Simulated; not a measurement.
# Calculations on AlSiH$_{5}$OClF

## 1. Relaxation

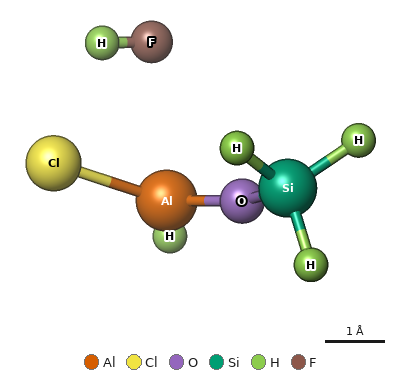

Starting structure of AlSiH$_{5}$OClF. The picture is a ball-and-stick view, seen from a free direction.

The run was meant to prepare an end point of a later path (reaction) calculation, from a guessed geometry; whether the relaxed structure still is that end point isn't judged here.

Method: RKS PBE0-D4/6-31G*.

Input
```yaml
crystal:
  periodic: [false, false, false]
  atoms:
    - { symbol: Al, position_ang: [-0.341595, -0.234019, -0.049404] }
    - { symbol: Cl, position_ang: [-0.146618, -0.460019, 2.130667] }
    - { symbol: O, position_ang: [0.932732, -0.796818, -0.998396] }
    - { symbol: Si, position_ang: [2.402544, -1.47212, -1.313427] }
    - { symbol: H, position_ang: [2.210622, -2.79023, -1.977677] }
    - { symbol: H, position_ang: [3.178052, -0.581434, -2.218596] }
    - { symbol: H, position_ang: [3.17874, -1.678323, -0.058785] }
    - { symbol: H, position_ang: [-1.716139, 0.240443, -0.63353] }
    - { symbol: F, position_ang: [0.496632, 2.356212, 0.873334] }
    - { symbol: H, position_ang: [0.437229, 2.010608, 1.736513] }
basis:
  gaussian: { orbitals: "6-31G*" }
hamiltonian:
  xc: pbe0
  dispersion: d4
relax:
  f_tol: 0.03
  max_steps: 50
```

Run as
```bash
dft run input.yaml --threads 2 --pin off --max-ram 3072MiB --backend cpu --events-out ev --progress --plain --runs-dir out
```

> What does the optimiser find from here?

After 7 geometry steps the energy has fallen by 47.0 kJ/mol. Largest force component: 1 eV/Å at the start, 0.025 eV/Å at the end. The largest move after the best rigid fit is that of F9, 0.62 Å. Largest moves by element: F 0.62 Å, H 0.46 Å, Al 0.29 Å, O 0.20 Å, Si 0.12 Å, Cl 0.06 Å. Some distances before and after: Al1–F9 2.875 → 2.002 Å, Al1–H10 2.972 → 2.301 Å, F9–H10 0.932 → 0.963 Å, Al1–Cl2 2.200 → 2.172 Å. New bonds form, among them: Al1–F9 (2.87 → 2.00 Å). The run took 50 s on 2 threads of Arm Neoverse N1 (shared host), peak memory 0.21 GiB.

The structure at the end:

```xyz
10

Al   -0.2820    0.0316    0.0420
Cl   -0.1425   -0.4103    2.1640
O     0.9570   -0.6170   -0.9176
Si    2.3737   -1.3722   -1.2492
H     2.1223   -2.6886   -1.8991
H     3.1926   -0.5357   -2.1717
H     3.1660   -1.6071   -0.0065
H    -1.7117    0.3440   -0.5293
F     0.4450    1.8235    0.5591
H     0.5117    1.6261    1.4989
```

The end point in the same view:

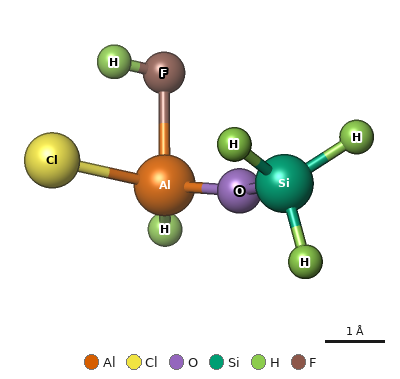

Limits of the set-up: the start holds two separate molecules, 2.6 Å apart at their closest, whose relative position is a soft coordinate.

## 2. Relaxation

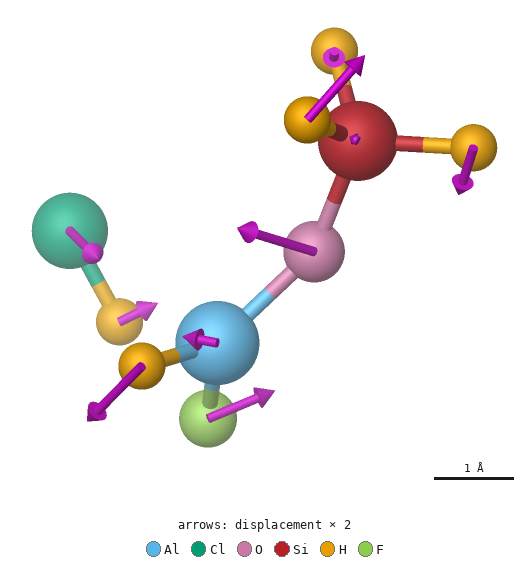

A relaxation of AlSiH5OClF. The starting structure is drawn; purple arrows show the displacements, 2 times their true length. The two geometries are superimposed by the best rigid fit.

Style: ball-and-stick. Shown from a free direction.

The run was meant to prepare an end point of a later path (reaction) calculation, from a guessed geometry; whether the relaxed structure still is that end point isn't judged here.

Method: RKS PBE0-D4/6-31G*.

The input:
```yaml
crystal:
  periodic: [false, false, false]
  atoms:
    - { symbol: Al, position_ang: [-0.04129, 0.5091, -0.507552] }
    - { symbol: Cl, position_ang: [0.164238, 0.022278, 2.876793] }
    - { symbol: O, position_ang: [1.492981, -0.095804, -0.883676] }
    - { symbol: Si, position_ang: [2.378529, -1.418413, -1.326763] }
    - { symbol: H, position_ang: [1.507392, -2.472439, -1.926864] }
    - { symbol: H, position_ang: [3.404236, -1.021809, -2.328051] }
    - { symbol: H, position_ang: [3.064967, -1.995819, -0.139144] }
    - { symbol: H, position_ang: [-1.396383, -0.119692, -0.993548] }
    - { symbol: F, position_ang: [-0.091317, 1.939793, 0.366222] }
    - { symbol: H, position_ang: [0.148847, 1.247105, 2.353283] }
basis:
  gaussian: { orbitals: "6-31G*" }
hamiltonian:
  xc: pbe0
  dispersion: d4
relax:
  f_tol: 0.03
  max_steps: 50
```

Run as
```bash
dft run input.yaml --threads 2 --pin off --max-ram 3072MiB --backend cpu --events-out ev --progress --plain --runs-dir out
```

> Describe the change and its energy.

Over 23 accepted moves (26 points after the start) the energy falls by 15.9 kJ/mol. Largest force component: 1.1 eV/Å at the start, 0.015 eV/Å at the end. The line search rejected the trial steps at points 16, 19, 21 of the run, counted from 0. The forces were under the threshold at step 12 (counted from 0), but the run went on from there. The largest move after the best rigid fit is that of O3, 0.70 Å. Largest moves by element: O 0.70 Å, H 0.64 Å, Cl 0.62 Å, F 0.47 Å, Al 0.25 Å, Si 0.06 Å. Near-neighbour distances that change, for instance: Al1–Cl2 3.425 → 2.630 Å, Cl2–H10 1.332 → 1.295 Å, O3–Si4 1.652 → 1.636 Å. New bonds form, among them: Al1–Cl2 (3.43 → 2.63 Å). Bond angles that change, for instance: Al1–O3–Si4 146.3° → 166.1°, O3–Al1–H8 124.8° → 121.8°. Cost: 2.7 min on 2 threads of Arm Neoverse N1, on a shared host, peak memory 0.21 GiB.

## 3. Path

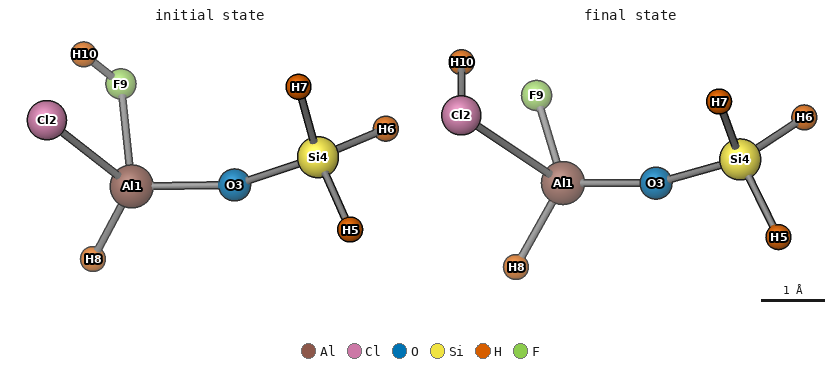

The two relaxed end points of a path for AlSiH₅OClF. The picture is a ball-and-stick view, seen at a tilt.

Method: RKS PBE0-D4/6-31G*.

Run with 7 movable images; climbing image; force threshold 0.03 eV/Å; iteration limit 56.

Start:
```xyz
10

Al   -0.2809    0.0344    0.0434
Cl   -0.1404   -0.4086    2.1651
O     0.9558   -0.6165   -0.9176
Si    2.3705   -1.3747   -1.2507
H     2.1157   -2.6903   -1.9009
H     3.1904   -0.5396   -2.1737
H     3.1635   -1.6118   -0.0089
H    -1.7104    0.3501   -0.5265
F     0.4504    1.8245    0.5604
H     0.5176    1.6267    1.5001
```

End:
```xyz
10

Al   -0.1926    0.4000   -0.2809
Cl    0.0512   -0.0350    2.3012
O     1.0018   -0.6137   -0.9241
Si    2.3836   -1.4146   -1.2763
H     2.0735   -2.7007   -1.9622
H     3.2562   -0.6027   -2.1721
H     3.1502   -1.7230   -0.0334
H    -1.7234    0.1309   -0.5191
F     0.2712    1.9387    0.2002
H     0.3605    1.2143    2.1575
```

What barrier does the band find between them, and by what path?

Answer. The highest point, image 5, lies 23.1 kJ/mol above the start and 10.7 kJ/mol above the end; the end is at +12.5 kJ/mol relative to the start. A hydrogen atom shifts from one atom to another. Breaking: F9–H10 (0.96 → 1.27 at the top → 2.09 Å). Forming: Cl2–H10 (2.24 → 1.48 at the top → 1.30 Å). The band converged in 33 iterations. The largest component of the band force went from 2.9 to 0.023 eV/Å. The climbing image converged on the top of the path. Its vibrational analysis gives one imaginary mode (556i cm⁻¹), as a transition state must have.

Energies of the converged images:

```csv
image,path (Å),E (kJ/mol)
0,0.00,0.0
1,0.27,0.0
2,0.54,0.1
3,0.82,1.4
4,1.09,10.8
5,1.36,23.1
6,1.70,14.9
7,2.04,12.7
8,2.39,12.5
```

The geometry at the top of the path:

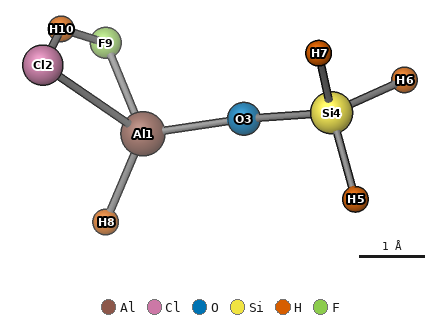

Cost: 18 min on 2 threads of Arm Neoverse N1, with other jobs on the host, peak memory 0.23 GiB.
